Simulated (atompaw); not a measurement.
# A PAW (atompaw) potential for terbium, from input to tests

Aim: build the potential from the settings below, then test how well it stands in for the atom: scattering, ghost states and the plane-wave cutoff that it needs.

Method: atompaw 4.2.0.5, PBE, scalar-relativistic.

**1. Starting point**

The settings as typed:

```json
{
 "element": "terbium (Tb, Z = 65)",
 "type": "PAW",
 "frozen core": "[Kr]",
 "valence charge": "29",
 "reference configuration": "4d10 4f9 5s2 5p6 5d0 6s1.5 6p0 (charge +0.5)",
 "partial waves": "5s (bound): rc 1.75 bohr; 6s (bound): rc 3.00 bohr; 5p (bound): rc 1.90 bohr; 6p (bound, empty): rc 3.00 bohr; 4d (bound): rc 1.10 bohr; 5d (bound, empty): rc 1.25 bohr; 4f (bound): rc 1.40 bohr; 4f channel at 1.2 Ry: rc 1.40 bohr",
 "local potential": "troulliermartins scheme with l = 4 at 0 Ry, radius 2.95 bohr",
 "core correction": "smooth core density matched at 1.55 bohr",
 "augmentation charge": "sinc compensation charge, radius 2.70 bohr; PAW radius 3.00 bohr; waves and projectors: custom rrkj vanderbiltortho"
}
```

**2. Generation**

Tb.input

```
Tb 65
GGA-PBE scalarrelativistic loggrid 2001 logderivrange -13 5 451
6 6 5 4 0 0
6 0 1.5
6 1 0
5 2 0
4 3 9
0 0 0
c
c
c
c
v
v
c
c
c
v
v
c
v
v
v
3
3.00 2.70 2.95 1.55
n
n
n
y
1.2
n
custom rrkj vanderbiltortho sinc
4 0 troulliermartins
1.75
3.00
1.90
3.00
1.10
1.25
1.40
1.40
PWSCFOUT
UPFDX 0.0125d0 UPFXMIN -7.d0 UPFZMESH 65.d0
END
```

Launch:

```
$ atompaw < Tb.input > Tb.log
```

What the program wrote to the file Tb (summary file):

```text
 Completed calculations for Tb (AE)

 Exchange-correlation type: GGA, Perdew-Burke-Ernzerhof

 Radial integration grid is logarithmic 
 r0 =   1.0423744E-04 h =   6.7754336E-03   n =      2001 rmax =   8.0000000E+01

 Scalar relativistic calculation

 AEatom converged in  48 iterations
   nz     =  65.00
   delta  =       3.686702065482E-17

 All Electron Orbital energies:         
  n  l      occupancy      energy
  1  0      2.0000000E+00 -3.8120291E+03
  2  0      2.0000000E+00 -6.3209295E+02
  3  0      2.0000000E+00 -1.4036618E+02
  4  0      2.0000000E+00 -2.7977141E+01
  5  0      2.0000000E+00 -3.7145254E+00
  6  0      1.5000000E+00 -4.5118958E-01
  2  1      6.0000000E+00 -5.6165064E+02
  3  1      6.0000000E+00 -1.1864628E+02
  4  1      6.0000000E+00 -2.0828148E+01
  5  1      6.0000000E+00 -2.0491571E+00
  6  1      0.0000000E+00 -2.3477038E-01
  3  2      1.0000000E+01 -9.0365400E+01
  4  2      1.0000000E+01 -1.1020194E+01
  5  2      0.0000000E+00 -2.9312700E-01
  4  3      9.0000000E+00 -4.4496618E-01

 Total energy
   Total                    :   -23417.70177773093747

 ---
 Completed calculations for Tb (SC)

 Exchange-correlation type: GGA, Perdew-Burke-Ernzerhof

 Radial integration grid is logarithmic 
 r0 =   1.0423744E-04 h =   6.7754336E-03   n =      2001 rmax =   8.0000000E+01

 Scalar relativistic calculation

 SCatom converged in   3 iterations
   nz     =  65.00
   delta  =       9.671746099902E-17

 Valence Electron Orbital energies:         
  n  l      occupancy      energy
   5  0      2.0000000E+00 -3.7145254E+00
   6  0      1.5000000E+00 -4.5118958E-01
   5  1      6.0000000E+00 -2.0491571E+00
   6  1      0.0000000E+00 -2.3477039E-01
   4  2      1.0000000E+01 -1.1020194E+01
   5  2      0.0000000E+00 -2.9312700E-01
   4  3      9.0000000E+00 -4.4496618E-01

 Total energy
   Total                    :   -23417.70177774564218
   Valence                  :    -1280.38863349294752

 PAW parameters: 
       lmax =            3
         rc =    3.0122384962349251     
        irc =         1517
   rc_shape =    2.7027576118497079     
    rc_vloc =    2.9516268046197904     
    rc_core =    1.5506254769633694     
   Vloc: Norm-conserving Troullier-Martins with l= 4;e=   0.0000E+00
   Projector type: RRKJ pseudization + Vanderbilt ortho.
   Sinc^2 compensation charge shape zeroed at   2.7028E+00

 Number of basis functions     8
 No.   n  nodes  l      Energy         Cp coeff         Occ
  1    5    4    0   -0.3714525E+01 -0.2380744E+01  0.2000000E+01
  2    6    5    0   -0.4511896E+00  0.2439599E+01  0.1500000E+01
  3    5    3    1   -0.2049157E+01 -0.1382696E+01  0.6000000E+01
  4    6    4    1   -0.2347704E+00  0.2281410E+02  0.0000000E+00
  5    4    1    2   -0.1102019E+02 -0.4630561E-01  0.1000000E+02
  6    5    2    2   -0.2931270E+00 -0.1565780E+02  0.0000000E+00
  7    4    0    3   -0.4449662E+00 -0.8123894E+00  0.9000000E+01
  8  999    1    3    0.1200000E+01 -0.1616688E+01  0.0000000E+00

 Eigenvalues of overlap operator (in the basis of projectors):
    1        2.30854771E-01
    2        4.65497610E-01
    3        2.30184500E+00
    4        5.62264793E+00
    5        5.65904075E+01
    6        1.20581705E+02
    7        2.76792309E+02
    8        1.76275738E+03

 Orbital leakage outside PAW augmentation regions
   orb  is_core?  %out_of_sphere
   1 0    T           0.00
   2 0    T           0.00
   3 0    T           0.00
   4 0    T           0.00
   5 0    F           0.28
   6 0    F          74.80
   2 1    T          -0.00
   3 1    T           0.00
   4 1    T           0.00
   5 1    F           1.96
   6 1    F          92.21
   3 2    T           0.00
   4 2    F           0.00
   5 2    F          42.43
   4 3    F           0.98

 Summary of PAW energies
   Total valence energy     :  -1280.36961007500850
   Smooth energy            :     78.94570258036319
   One center               :  -1359.31531265537160
   Smooth kinetic           :    173.59448501632383
   Vloc energy              :    -69.86429244823168
   Smooth exch-corr         :    -31.93413239564561
   One-center xc            :   -479.66507726420787
```

Wall time 19 s (1 thread of Intel Xeon Platinum 8375C at 2.90GHz, shared host).

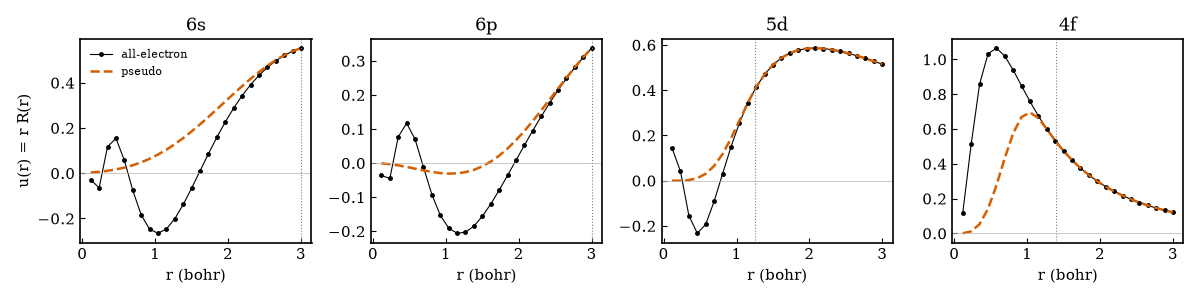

Bound waves of the atom and their pseudo partners (6s, 6p, 5d, 4f), with the matching radii dotted. The curves join 26 sampled radii, too few to resolve the innermost nodes.

**3. Does it scatter like the atom?**

Taken from the files of the generation run. The phase is arctan(r·u′/u) with u = r·R, unwrapped, with energies in Ry. A pole is an energy at which the radial function vanishes at the test radius. The pseudo phase is shifted by a multiple of π to meet the all-electron one at the reference energy. Levels narrower than the energy grid can be missing from the poles. The last column is the largest difference on the grid between −1 and +1 Ry.

| channel | radius (bohr) | reference (Ry) | poles AE | poles PS | window around the reference with phases within 0.05 rad (Ry) | largest difference near zero (rad) |
| --- | --- | --- | --- | --- | --- | --- |
| s | 3.01 | -0.45 | -3.68, 1.95 | -3.68, 0.50, 3.94 | below -0.2 | 1.826 |
| p | 3.01 | -0.23 | -1.93, 3.22 | -1.93, 1.56 | below 0.3 | 0.334 |
| d | 3.01 | -0.29 | 0.41 | 0.41 | below 2.1 | 0.003 |
| f | 3.01 | -0.44 | -0.41, 3.10 | -0.41, 3.08 | below 4.6 | 0.000 |

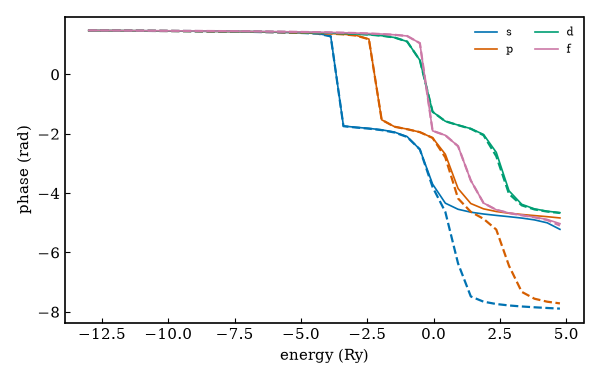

All-electron (solid) and pseudo (dashed) phases against energy.

**4. Plane-wave convergence, by spherical Bessel functions**

A separate test, outside the generator: the pseudo-atom's Hamiltonian at the reference potential is diagonalised in spherical Bessel functions j_l(qr) that vanish at 20 bohr, with q² up to the cutoff.

All-electron valence levels (Ry): 5s -3.7145, 6s -0.4512, 5p -2.0492, 6p -0.2348, 4d -11.0202, 5d -0.2931, 4f -0.4450. The lowest levels of each channel (Ry) by cutoff; the last column sums, over occupied levels, occupation times the distance from the level at 400 Ry. A positive value at high cutoff is not a bound level.

```csv
cutoff (Ry),s #1,s #2,p #1,p #2,d #1,d #2,f #1,Σ f·Δε (mRy)
8,-3.5980,-0.4511,-1.4639,-0.2347,-0.2695,-0.0372,0.0143,115384.6
15,-3.7112,-0.4512,-2.0345,-0.2348,-0.3244,-0.0446,0.0141,111183.5
25,-3.7144,-0.4512,-2.0489,-0.2348,-1.0080,-0.1149,0.0129,104244.3
40,-3.7145,-0.4512,-2.0491,-0.2348,-9.2837,-0.2909,-0.3279,18418.4
55,-3.7145,-0.4512,-2.0491,-0.2348,-10.6403,-0.2930,-0.4290,3942.9
70,-3.7145,-0.4512,-2.0491,-0.2348,-10.9602,-0.2930,-0.4433,614.6
100,-3.7145,-0.4512,-2.0491,-0.2348,-11.0169,-0.2931,-0.4446,36.7
140,-3.7145,-0.4512,-2.0491,-0.2348,-11.0195,-0.2931,-0.4449,7.5
200,-3.7145,-0.4512,-2.0491,-0.2348,-11.0200,-0.2931,-0.4450,1.8
230,-3.7145,-0.4512,-2.0491,-0.2348,-11.0201,-0.2931,-0.4450,0.6
300,-3.7145,-0.4512,-2.0491,-0.2348,-11.0201,-0.2931,-0.4450,0.2
400,-3.7145,-0.4512,-2.0491,-0.2348,-11.0202,-0.2931,-0.4450,0.0
```

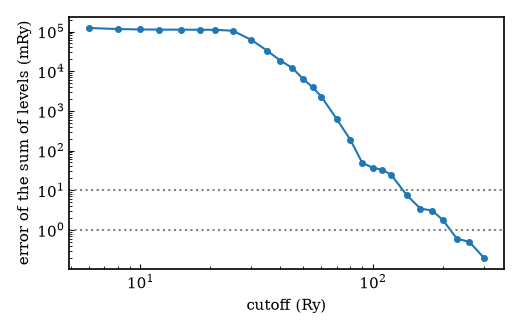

Occupation-weighted error of the valence levels against the cutoff; the dotted lines mark 10 and 1 mRy.

The sum stays within 10 mRy from 140 Ry and within 1 mRy from 230 Ry. The sum leaves out empty levels, which can need more. Ghost test: no level below the all-electron spectrum of its channel (s, p, d, f tested).

**5. Outcome**

```
                                                quantity                                                      value
               cutoffs for 10 and 1 mRy, occupied levels                                          140 Ry and 230 Ry
                                            bound ghosts                                                 none found
largest phase difference near zero energy, channels read                                                  1.826 rad
         lowest eigenvalue of the overlap (Bessel basis)                                                  0.383 (s)
        share of valence orbitals outside the PAW sphere  5s 0 %, 6s 75 %, 5p 2 %, 6p 92 %, 4d 0 %, 5d 42 %, 4f 1 %
                                                UPF file                                                    written
```

By its cutoff, 140 Ry for the looser tolerance, it is very hard. The slowest occupied level is 4d: taken alone it needs 140 Ry to come within 1 mRy, against 90 Ry for 4f. No bound ghost shows below the valence levels. Of the channels read, s scatters worst near zero energy, by up to 1.83 rad. In the p channel the atom's pole at 3.22 Ry sits lower, at 1.56 Ry, in the pseudo curve.
